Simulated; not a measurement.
**NaB3: one candidate structure**

Where does NaB3 go from the start given, Ni3Sb type (Pmmn, No. 59)?

Method: DFT PBE, scalar-relativistic, plane waves, PAW.

1 further run of the same task is left out (it didn't finish).

## (1) The structure to begin with

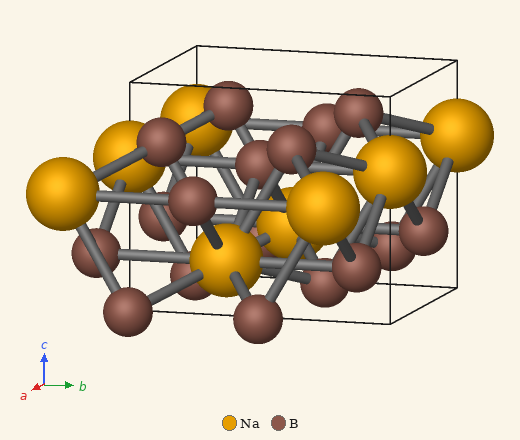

Start, viewed slightly off an axis; sodium amber, boron brown. 2×1×1 cells are drawn. Atoms on the faces are drawn again on the opposite ones.

As a file:

```
Na B
1.0
     3.87560    0.00000    0.00000
     0.00000    4.82084    0.00000
     0.00000    0.00000    4.07834
Na B
2 6
Direct
  0.00000 0.00000 0.67000
  0.50000 0.50000 0.33000
  0.00000 0.25000 0.16700
  0.00000 0.75000 0.16700
  0.50000 0.75000 0.83300
  0.50000 0.25000 0.83300
  0.50000 0.00000 0.33000
  0.00000 0.50000 0.67000
```

## (2) Probe: one point at the start

The input, input.yaml:

```yaml
crystal:
  lattice:
    - [3.8755986903, 0.0, 0.0]
    - [0.0, 4.8208446856, 0.0]
    - [0.0, 0.0, 4.0783444948]
  atoms:
    - { symbol: Na, position: [0.0, 0.0, 0.67] }
    - { symbol: Na, position: [0.5, 0.5, 0.33] }
    - { symbol: B, position: [0.0, 0.25, 0.167] }
    - { symbol: B, position: [0.0, 0.75, 0.167] }
    - { symbol: B, position: [0.5, 0.75, 0.833] }
    - { symbol: B, position: [0.5, 0.25, 0.833] }
    - { symbol: B, position: [0.5, 0.0, 0.33] }
    - { symbol: B, position: [0.0, 0.5, 0.67] }
basis:
  ecutwfc: 420
kpoints:
  mp_grid: { grid: [6, 4, 4] }
hamiltonian:
  xc: pbe
scf:
  occupations: { method: gaussian, width: 0.1 }
  lower_state_search: "off"
output:
  forces: true
  stress: true
  eigenvalues: true
```

Launch:

```sh
$ dft run input.yaml --threads 1 --pin off --max-ram 2560MiB --backend cpu --events-out ev --progress --plain --runs-dir out
```

What it wrote, shortened:

```text
[...]
SCF converged after 7 iterations
Free energy (F): -3893.060153 eV
[...]
E sigma→0 (E₀):  -3893.054484 eV
Entropy (-TS):   -0.011337 eV (-1.417 meV/atom)
Fermi energy:    8.371680 eV
[...]
--- Forces (eV/Å), atoms counted from 1 ---
  atom   1  Na     0.00000000     0.00000000     0.02012172
  atom   2  Na    -0.00000000    -0.00000000    -0.02012172
  atom   3  B     -0.00000000    -0.00219372    -0.30751395
  atom   4  B      0.00000000     0.00219372    -0.30751395
  atom   5  B     -0.00000000    -0.00219372     0.30751395
  atom   6  B      0.00000000     0.00219372     0.30751395
  atom   7  B      0.00000000    -0.00000000    -1.97937322
  atom   8  B     -0.00000000     0.00000000     1.97937322
[...]
--- Stress (GPa, compression-positive) ---
       -7.547147       0.000000       0.000000
        0.000000       2.730009      -0.000000
        0.000000      -0.000000      -5.379272
  P = ⅓ Tr σ = -3.3988 GPa (-33.988 kbar)
--- Band table (eV; the first three rows and the last of 36) ---
  k-point 0: bands = ["-42.8704", "-42.8624", "-14.9170", "-14.9044", "-14.9017", "-14.8763", "-14.8453", "-14.8124", "-3.9817", "0.8258", "1.4016", "3.0058", "3.5599", "3.8940", "7.0891", "7.1013", "7.8001", "7.9115", "7.9622", "8.3137", "8.3805", "9.2493", "9.8533", "12.4707", [...]
[...]
```

Run time: 7.2 s. Hardware: 1 thread of Intel Xeon Platinum 8259CL at 2.50GHz (Skylake/Cascade Lake), shared host; peak memory 0.4 GiB.

The probe gives pressure -3.4 GPa, largest force 1.98 eV/Å, gap on this mesh none (metal). Stress or forces are large, so a loose relaxation on a coarse mesh comes first.

## (3) Rough relaxation on the coarse mesh

input.yaml, as its differences from that of step 2:

```diff
@@ -17,3 +17,3 @@
 kpoints:
-  mp_grid: { grid: [6, 4, 4] }
+  mp_grid: { grid: [4, 4, 4] }
 hamiltonian:
@@ -27 +27,6 @@
   eigenvalues: true
+relax:
+  adjacent_minimum: "off"
+  f_tol: 0.04
+  max_steps: 70
+  cell: { stress_tol: 0.4 }
```

Launch:

```sh
$ dft run input.yaml --threads 1 --pin off --max-ram 2560MiB --backend cpu --events-out ev --progress --plain --runs-dir out
```

What it wrote:

```text
Warning: RAYON_NUM_THREADS=1 ignored (pool sized by the plan → 1); use --threads N
Engine: dft, x86_64-unknown-linux-gnu
Pseudopotentials: kind: paw
Pseudopotential: Na, paw, valence charge 9, recommended cutoff 420 eV (normal), Na.paw
Pseudopotential: B, paw, valence charge 3, recommended cutoff 420 eV (normal), B.paw
Functional definition: PBE
  parameter kappa = 0.804
  parameter beta = 0.06672455060314922
  exchange = pbe_x(kappa = kappa, mu = beta*pi^2/3)
  correlation = pbe_c(beta = beta)
Crystal: 8 atoms, lattice volume = 76.198 Å³
Basis set: ecut = 420 eV, 1493 PW (Γ), exchange–correlation on 54×72×60 points (8 copies of the dense FFT grid, shifted against one another)
Bands: 26, of which v1, the nominal top of the filled ones, is band 18 counted from 1 (17 counted from 0)
Symmetry: 8 space group operations
Space group: Pmmn (ITA 59), of the structure as read, at distance tolerance 4.2e-5 Å
k-points: 27 of 64
Non-local potential: Na, projectors of the file, l = 0: 3, l = 1: 2, l = 2: 1
Non-local potential: B, projectors of the file, l = 0: 2, l = 1: 2, l = 2: 1
PAW form: soft (Blöchl's): semilocal exchange-correlation on the pseudo side does not see the compensation charge
PAW one-centre angular grid: Na, 110 points (default); XC on 64 Gauss nodes
PAW one-centre angular grid: B, 110 points (default); XC on 64 Gauss nodes
Initial density: superposition of atomic densities (neutral atoms: chi_scale 0, normalization atom), corrected by the library's trained network
Initial wavefunctions: pseudopotential atomic-orbital guess
Functional: x = pbe(κ = 0.804, μ = 0.2195149727645171), c = pbe(β = 0.06672455060314922)
SCF iter   1: F=—  HF=-3893.161331 eV  |F-HF|=—  |Δ(HF+E_count)|=         —  Δρ=4.90e-3  dr2=2.17e-2  ethr=1.77e-3  ⟨swp⟩=5.1  Hψ=2858  notcnv=0
preconditioner: auto → Kerker (q_TF=auto, 2.408 Å⁻¹)  [metal: Δε(μ)=0.015 eV  Ē_g=14.706 eV  σ=0.100 eV  W_gap=0.08  n_scr=18 (ndim 8)  ℏωp=24.1 eV  f_vac=0.000  D(μ)=3.50/eV (n_scr^D=28)]
SCF iter   2: F=—  HF=-3893.156792 eV  |F-HF|=—  |Δ(HF+E_count)|=   4.54e-3  Δρ=2.96e-3  dr2=8.42e-3  ethr=6.03e-5  ⟨swp⟩=1.2  Hψ=936  notcnv=0  defer=1
SCF iter   3: F=—  HF=-3893.154788 eV  |F-HF|=—  |Δ(HF+E_count)|=   2.00e-3  Δρ=7.49e-4  dr2=1.84e-4  ethr=2.34e-5  ⟨swp⟩=2.8  Hψ=1071  notcnv=0  defer=1
SCF iter   4: F=—  HF=-3893.154699 eV  |F-HF|=—  |Δ(HF+E_count)|=   8.89e-5  Δρ=2.42e-4  dr2=3.83e-5  ethr=5.11e-7  ⟨swp⟩=2.0  Hψ=846  notcnv=0  defer=1
SCF iter   5: F=—  HF=-3893.154793 eV  |F-HF|=—  |Δ(HF+E_count)|=   9.39e-5  Δρ=9.47e-5  dr2=4.45e-6  ethr=1.06e-7  ⟨swp⟩=2.8  Hψ=1136  notcnv=0  defer=1
SCF iter   6: F=—  HF=-3893.154791 eV  |F-HF|=—  |Δ(HF+E_count)|=   2.22e-6  Δρ=2.06e-5  dr2=1.85e-7  ethr=1.24e-8  ⟨swp⟩=2.1  Hψ=870  notcnv=0  defer=1
SCF iter   7: F=-3893.154791 eV  HF=-3893.154791 eV  |F-HF|=9.10e-9  |Δ(HF+E_count)|=   1.05e-7  Δρ=3.91e-6  dr2=1.21e-8  ethr=2.78e-10  ⟨swp⟩=7.1  Hψ=2820  notcnv=0
SCF 1 converged in 7 iterations: F = -3893.154791 eV  dr2 = 1.21e-8
relax step   1: F+E_penalty+E_count = -3893.15479072 eV  Δ(F+E_penalty+E_count) = +0.000e0 eV  max|allowed force component| = 1.915e0 eV/Å  Δτ_max = 0.0000 Å  P = -3.334 GPa  Ω = 76.198 Å³  (7 SCF iters, dr2 threshold 1.00e-7 eV, accepted)
[... from here on, the SCF cycles and remarks between the steps are left out ...]
relax step   2: F+E_penalty+E_count = -3894.22723226 eV  Δ(F+E_penalty+E_count) = -1.072e0 eV  max|allowed force component| = 2.877e0 eV/Å  Δτ_max = 0.1951 Å  P = -2.577 GPa  Ω = 74.303 Å³  energy of the carried Pulay correction = +1.837e-3 eV  (6 SCF iters, dr2 threshold 8.00e-7 eV, accepted)
relax step   3: F+E_penalty+E_count = -3895.92566653 eV  Δ(F+E_penalty+E_count) = -1.698e0 eV  max|allowed force component| = 3.066e0 eV/Å  Δτ_max = 0.1957 Å  P = -3.195 GPa  Ω = 73.872 Å³  energy of the carried Pulay correction = +2.261e-3 eV  (6 SCF iters, dr2 threshold 8.00e-7 eV, accepted)
relax step   4: F+E_penalty+E_count = -3897.95577411 eV  Δ(F+E_penalty+E_count) = -2.030e0 eV  max|allowed force component| = 1.850e0 eV/Å  Δτ_max = 0.1940 Å  P = +0.487 GPa  Ω = 72.947 Å³  energy of the carried Pulay correction = +3.180e-3 eV  (6 SCF iters, dr2 threshold 8.00e-7 eV, accepted)
relax step   5: F+E_penalty+E_count = -3899.69122029 eV  Δ(F+E_penalty+E_count) = -1.735e0 eV  max|allowed force component| = 1.107e0 eV/Å  Δτ_max = 0.1598 Å  P = +9.916 GPa  Ω = 72.294 Å³  energy of the carried Pulay correction = +3.836e-3 eV  (6 SCF iters, dr2 threshold 8.00e-7 eV, accepted)
relax step   6: F+E_penalty+E_count = -3900.76060394 eV  Δ(F+E_penalty+E_count) = -1.069e0 eV  max|allowed force component| = 6.302e-1 eV/Å  Δτ_max = 0.0598 Å  P = +4.934 GPa  Ω = 73.973 Å³  energy of the carried Pulay correction = +2.161e-3 eV  (6 SCF iters, dr2 threshold 8.00e-7 eV, accepted)
relax step   7: F+E_penalty+E_count = -3901.68435490 eV  Δ(F+E_penalty+E_count) = -9.238e-1 eV  max|allowed force component| = 3.619e-1 eV/Å  Δτ_max = 0.0490 Å  P = +4.227 GPa  Ω = 74.043 Å³  energy of the carried Pulay correction = +2.093e-3 eV  (6 SCF iters, dr2 threshold 8.00e-7 eV, accepted)
relax step   8: F+E_penalty+E_count = -3902.43607001 eV  Δ(F+E_penalty+E_count) = -7.517e-1 eV  max|allowed force component| = 4.293e-1 eV/Å  Δτ_max = 0.0384 Å  P = +6.898 GPa  Ω = 73.371 Å³  energy of the carried Pulay correction = +2.757e-3 eV  (6 SCF iters, dr2 threshold 8.00e-7 eV, accepted)
relax step   9: F+E_penalty+E_count = -3902.75608345 eV  Δ(F+E_penalty+E_count) = -3.200e-1 eV  max|allowed force component| = 5.429e-1 eV/Å  Δτ_max = 0.0484 Å  P = +4.837 GPa  Ω = 75.676 Å³  energy of the carried Pulay correction = +5.019e-4 eV  (6 SCF iters, dr2 threshold 8.00e-7 eV, accepted)
relax step  10: F+E_penalty+E_count = -3903.05728269 eV  Δ(F+E_penalty+E_count) = -3.012e-1 eV  max|allowed force component| = 1.105e0 eV/Å  Δτ_max = 0.0740 Å  P = +0.352 GPa  Ω = 79.230 Å³  energy of the carried Pulay correction = -2.846e-3 eV  (6 SCF iters, dr2 threshold 8.00e-7 eV, accepted)
relax step  11: F+E_penalty+E_count = -3903.52790601 eV  Δ(F+E_penalty+E_count) = -4.706e-1 eV  max|allowed force component| = 1.225e0 eV/Å  Δτ_max = 0.1236 Å  P = -5.228 GPa  Ω = 83.415 Å³  energy of the carried Pulay correction = -6.597e-3 eV  (7 SCF iters, dr2 threshold 8.00e-7 eV, accepted)
relax step  12: F+E_penalty+E_count = -3904.25583623 eV  Δ(F+E_penalty+E_count) = -7.279e-1 eV  max|allowed force component| = 9.750e-1 eV/Å  Δτ_max = 0.1860 Å  P = -10.564 GPa  Ω = 88.231 Å³  energy of the carried Pulay correction = -1.068e-2 eV  (6 SCF iters, dr2 threshold 8.00e-7 eV, accepted)
relax step  13: F+E_penalty+E_count = -3904.55594430 eV  Δ(F+E_penalty+E_count) = -3.001e-1 eV  max|allowed force component| = 2.713e0 eV/Å  Δτ_max = 0.1105 Å  P = -5.975 GPa  Ω = 86.572 Å³  energy of the carried Pulay correction = -9.298e-3 eV  (6 SCF iters, dr2 threshold 8.00e-7 eV, accepted)
relax step  14: F+E_penalty+E_count = -3905.44889086 eV  Δ(F+E_penalty+E_count) = -8.929e-1 eV  max|allowed force component| = 8.989e-1 eV/Å  Δτ_max = 0.0728 Å  P = -0.940 GPa  Ω = 81.157 Å³  energy of the carried Pulay correction = -4.597e-3 eV  (6 SCF iters, dr2 threshold 8.00e-7 eV, accepted)
relax step  15: F+E_penalty+E_count = -3905.78836138 eV  Δ(F+E_penalty+E_count) = -3.395e-1 eV  max|allowed force component| = 2.561e-1 eV/Å  Δτ_max = 0.1069 Å  P = +2.205 GPa  Ω = 78.689 Å³  energy of the carried Pulay correction = -2.345e-3 eV  (7 SCF iters, dr2 threshold 8.00e-7 eV, accepted)
relax step  16: F+E_penalty+E_count = -3905.79822435 eV  Δ(F+E_penalty+E_count) = -9.863e-3 eV  max|allowed force component| = 2.307e-1 eV/Å  Δτ_max = 0.0257 Å  P = -1.288 GPa  Ω = 80.083 Å³  energy of the carried Pulay correction = -3.626e-3 eV  (6 SCF iters, dr2 threshold 8.00e-7 eV, accepted)
relax step  17: F+E_penalty+E_count = -3905.79139485 eV  Δ(F+E_penalty+E_count) = +6.830e-3 eV  max|allowed force component| = 2.095e-1 eV/Å  Δτ_max = 0.0424 Å  P = -1.010 GPa  Ω = 80.238 Å³  energy of the carried Pulay correction = -3.767e-3 eV  (6 SCF iters, dr2 threshold 8.00e-7 eV, rejected (line search))
relax step  18: F+E_penalty+E_count = -3905.81085570 eV  Δ(F+E_penalty+E_count) = -1.263e-2 eV  max|allowed force component| = 7.853e-2 eV/Å  Δτ_max = 0.0190 Å  P = -0.311 GPa  Ω = 79.602 Å³  energy of the carried Pulay correction = -3.187e-3 eV  (6 SCF iters, accepted)
relax step  19: F+E_penalty+E_count = -3905.81112242 eV  Δ(F+E_penalty+E_count) = -2.667e-4 eV  max|allowed force component| = 4.966e-2 eV/Å  Δτ_max = 0.0026 Å  P = -0.079 GPa  Ω = 79.569 Å³  energy of the carried Pulay correction = -3.157e-3 eV  (4 SCF iters, dr2 threshold 8.00e-7 eV, accepted)
relax step  20: F+E_penalty+E_count = -3905.81245023 eV  Δ(F+E_penalty+E_count) = -1.328e-3 eV  max|allowed force component| = 2.219e-2 eV/Å  Δτ_max = 0.0090 Å  P = +0.229 GPa  Ω = 79.473 Å³  energy of the carried Pulay correction = -3.068e-3 eV  (5 SCF iters, dr2 threshold 8.00e-7 eV, accepted)
relax step  21: F+E_penalty+E_count = -3905.81267215 eV  Δ(F+E_penalty+E_count) = -2.219e-4 eV  max|allowed force component| = 1.140e-3 eV/Å  Δτ_max = 0.0021 Å  P = +0.013 GPa  Ω = 79.543 Å³  energy of the carried Pulay correction = -3.133e-3 eV  (4 SCF iters, dr2 threshold 8.00e-7 eV, accepted)
relax step  22: F+E_penalty+E_count = -3906.10918256 eV  Δ(F+E_penalty+E_count) = -2.965e-1 eV  max|allowed force component| = 1.623e-2 eV/Å  Δτ_max = 0.0000 Å  P = +2.984 GPa  Ω = 79.543 Å³  stress off target by 8.03e0 GPa  SCF on the basis re-selected at this cell (its energy is not comparable with the rows above)  (7 SCF iters)
relax step  23: F+E_penalty+E_count = -3906.20582913 eV  Δ(F+E_penalty+E_count) = -9.665e-2 eV  max|allowed force component| = 1.006e-1 eV/Å  Δτ_max = 0.0137 Å  P = +1.094 GPa  Ω = 82.248 Å³  energy of the carried Pulay correction = -3.607e-3 eV  (6 SCF iters, dr2 threshold 8.00e-7 eV, accepted)
relax step  24: F+E_penalty+E_count = -3906.22418995 eV  Δ(F+E_penalty+E_count) = -1.836e-2 eV  max|allowed force component| = 2.322e-2 eV/Å  Δτ_max = 0.0094 Å  P = +0.246 GPa  Ω = 83.731 Å³  energy of the carried Pulay correction = -5.993e-3 eV  (6 SCF iters, dr2 threshold 8.00e-7 eV, accepted)
relax step  25: F+E_penalty+E_count = -3906.22214140 eV  Δ(F+E_penalty+E_count) = +2.049e-3 eV  max|allowed force component| = 6.037e-2 eV/Å  Δτ_max = 0.0124 Å  P = +0.220 GPa  Ω = 83.939 Å³  energy of the carried Pulay correction = -6.347e-3 eV  (6 SCF iters, dr2 threshold 7.05e-7 eV, rejected (line search))
relax step  26: F+E_penalty+E_count = -3906.22453940 eV  Δ(F+E_penalty+E_count) = -3.494e-4 eV  max|allowed force component| = 9.410e-3 eV/Å  Δτ_max = 0.0021 Å  P = +0.166 GPa  Ω = 83.865 Å³  energy of the carried Pulay correction = -6.224e-3 eV  (6 SCF iters, accepted)
relax step  27: F+E_penalty+E_count = -3906.22466542 eV  Δ(F+E_penalty+E_count) = -1.260e-4 eV  max|allowed force component| = 4.615e-3 eV/Å  Δτ_max = 0.0048 Å  P = +0.024 GPa  Ω = 84.257 Å³  energy of the carried Pulay correction = -6.901e-3 eV  (6 SCF iters, dr2 threshold 5.74e-7 eV, accepted)
relax step  28: F+E_penalty+E_count = -3906.23361619 eV  Δ(F+E_penalty+E_count) = -8.951e-3 eV  max|allowed force component| = 5.765e-3 eV/Å  Δτ_max = 0.0000 Å  P = +0.027 GPa  Ω = 84.257 Å³  stress off target by 1.77e-1 GPa  SCF on the basis re-selected at this cell (its energy is not comparable with the rows above)  (6 SCF iters)
basis re-selected at this cell: Δ(F+E_penalty+E_count) = -8.951e-3 eV, ΔP = +0.003 GPa vs the last step (what re-selecting the basis moved, of the pressure what is left beyond the Pulay correction that the steps carried, after the strain that the cell walked since its last selection, with what the two solves' SCF thresholds leave and, on support functions, any second-order correction that the steps lacked; it is no measure of the basis error at this ecutwfc). This SCF's stress stands 1.77e-1 GPa from its target on what of the cell is left free (relax.cell.stress_tol is 4.00e-1 GPa) and its largest allowed force component is 5.77e-3 eV/Å (relax.f_tol is 4.00e-2 eV/Å): within both
SCF converged after 6 iterations
Free energy (F): -3906.233616 eV
Harris-Foulkes:  -3906.233616 eV  (|F-HF|=1.09e-11)
Internal energy: -3906.226029 eV  (E = F + TS)
E sigma→0 (E₀):  -3906.229822 eV
Entropy (-TS):   -0.007588 eV (-0.948 meV/atom)
Fermi energy:    8.289082 eV
--- Per-component energies (eV) ---
  E_band       = -365.975224
  E_kinetic    = 535.061095
  E_local      = -2652.412945  (includes V_loc(G=0)·N_el)
  E_nonlocal   = 299.061258
  E_hartree    = 938.261827
  E_xc         = -270.879634
  E_vxc        = -329.221309  (∫ρ·V_xc dr)
  E_paw        = -997.562354  (= ΣΔE_a)
  E_vpaw       = -94.986894  (= ΣTr[D̂ρ^β])
  E_aug_tail   = -0.000087  (compensation charges beyond the density's cutoff)
  E_ewald      = -1757.755189
  E_smearing   = -0.007588  (= −TS)
  E_closure    = -0.000000  (closes the sum)
  Σ components = -3906.233616   (vs F -3906.233616, Δ=0.00e0)
--- Forces (eV/Å), atoms counted from 1 ---
  atom   1  Na    -0.00000000     0.00000000     0.00365323
  atom   2  Na     0.00000000     0.00000000    -0.00365323
  atom   3  B      0.00000000    -0.00207884    -0.00084022
  atom   4  B     -0.00000000     0.00207884    -0.00084022
  atom   5  B      0.00000000    -0.00207884     0.00084022
  atom   6  B     -0.00000000     0.00207884     0.00084022
  atom   7  B     -0.00000000     0.00000000     0.00576513
  atom   8  B      0.00000000     0.00000000    -0.00576513
  max |Σ_I F_I| component: 1.73e-18 eV/Å
--- Stress (GPa, compression-positive) ---
       -0.053656       0.000000      -0.000000
        0.000000      -0.042703       0.000000
       -0.000000       0.000000       0.176886
  P = ⅓ Tr σ = 0.0268 GPa (0.268 kbar)
--- Band table (eV; the first three rows and the last of 27) ---
  k-point 0: bands = ["-45.2434", "-45.2245", "-17.2749", "-17.1291", "-17.1280", "-17.1259", "-17.1141", "-17.0897", "-7.6992", "-3.4974", "-3.1032", "0.0204", "2.4266", "2.7678", "3.6707", "4.8337", "7.3516", "8.6413", "9.1241", "9.2116", "9.5935", "10.6562", "10.8405", "11.3588", "13.8268", "14.2298"]
[... 3 lines left out ...]
--- Relaxed structure (26 steps of the walk, 24 accepted, 2 SCFs on fresh bases) ---
  F+E_penalty+E_count = -3906.23361619 eV   max|allowed force component| = 5.765e-3 eV/Å   (the final SCF, on the basis selected at the relaxed cell)
  cell:  # Å, volume = 84.2567 Å³
    - [2.9741949482666987, 9.089166230488718e-33, -4.099914014906702e-17]
    - [1.0156224127988201e-32, 4.880887853273097, -7.661652714772477e-33]
    - [-4.314394520180259e-17, -6.481614988281422e-33, 5.804115967437526]
  atoms:
    - { symbol: Na, position: [4.5556103371387934e-18, 1.3485142737735073e-19, 0.5920131770057399] }
    - { symbol: Na, position: [0.5, 0.5, 0.40798682299426037] }
    - { symbol: B, position: [3.3736726740684153e-18, 0.16399252660190203, 0.10924659393533835] }
    - { symbol: B, position: [3.373672674068417e-18, 0.8360074733980978, 0.10924659393533835] }
    - { symbol: B, position: [0.5, 0.6639925266019021, 0.8907534060646616] }
    - { symbol: B, position: [0.5, 0.3360074733980981, 0.8907534060646616] }
    - { symbol: B, position: [0.5, 1.3485142737734974e-19, -0.03093384295950484] }
    - { symbol: B, position: [-2.1083997050765414e-17, 0.5, 1.030933842959505] }
```

Run time: 2.8 min. Hardware: 1 thread of Intel Xeon Platinum 8259CL at 2.50GHz (Skylake/Cascade Lake), shared host; peak memory 0.41 GiB.

Step by step:

```csv
step,E - E(step 1) (eV/cell),largest force component (eV/Å),pressure (GPa),volume (Å³)
1,0.0000,1.9150,-3.33,76.20
2,-1.0724,2.8766,-2.58,74.30
3,-2.7709,3.0656,-3.20,73.87
4,-4.8010,1.8503,0.49,72.95
5,-6.5364,1.1072,9.92,72.29
6,-7.6058,0.6302,4.93,73.97
7,-8.5296,0.3619,4.23,74.04
8,-9.2813,0.4293,6.90,73.37
9,-9.6013,0.5429,4.84,75.68
10,-9.9025,1.1049,0.35,79.23
11,-10.3731,1.2246,-5.23,83.42
12,-11.1010,0.9750,-10.56,88.23
13,-11.4012,2.7134,-5.98,86.57
14,-12.2941,0.8989,-0.94,81.16
15,-12.6336,0.2561,2.21,78.69
16,-12.6434,0.2307,-1.29,80.08
17,-12.6366,0.2095,-1.01,80.24
18,-12.6561,0.0785,-0.31,79.60
19,-12.6563,0.0497,-0.08,79.57
20,-12.6577,0.0222,0.23,79.47
21,-12.6579,0.0011,0.01,79.54
22,-12.9544,0.0162,2.98,79.54
23,-13.0510,0.1006,1.09,82.25
24,-13.0694,0.0232,0.25,83.73
25,-13.0674,0.0604,0.22,83.94
26,-13.0697,0.0094,0.17,83.87
27,-13.0699,0.0046,0.02,84.26
28,-13.0788,0.0058,0.03,84.26
```

Step 1 is the start. Steps 22, 28 each repeat the geometry before them on a plane-wave basis chosen anew, so the energy can jump there without any move. Steps 17, 25 were tried and not accepted.

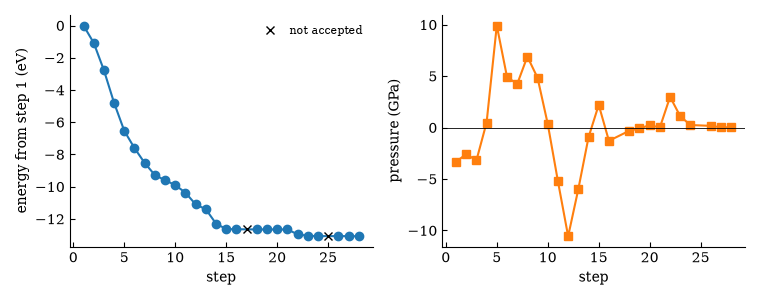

Energy and pressure along the relaxation.

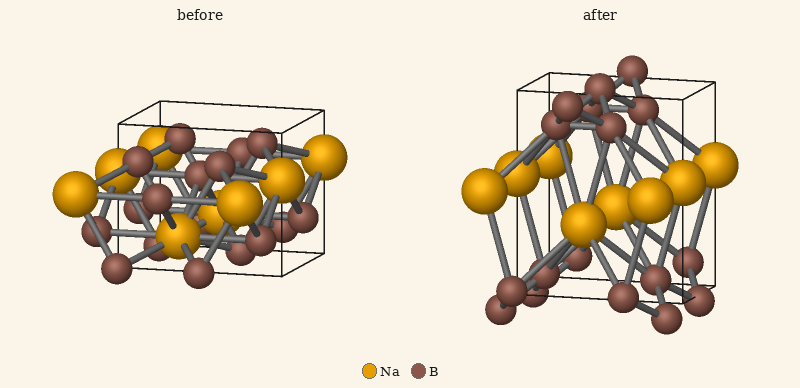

The structure before (left) and after (right) the relaxation, drawn at the same scale.

|  | before | after | change |
| --- | --- | --- | --- |
| a (Å) | 3.876 | 2.974 | -23.3 % |
| b (Å) | 4.821 | 4.881 | +1.2 % |
| c (Å) | 4.078 | 5.804 | +42.3 % |
| volume (Å³/atom) | 9.52 | 10.53 | +10.6 % |
| shortest distance (Å) | 2.358 | 1.601 | -32.1 % |
| space group (0.01 Å) | Pmmn | Pmmn | same |

Forces and stress were held to the start's 8 operations: a distortion of lower symmetry was not tested.

(Continued in part 2 of 4.)
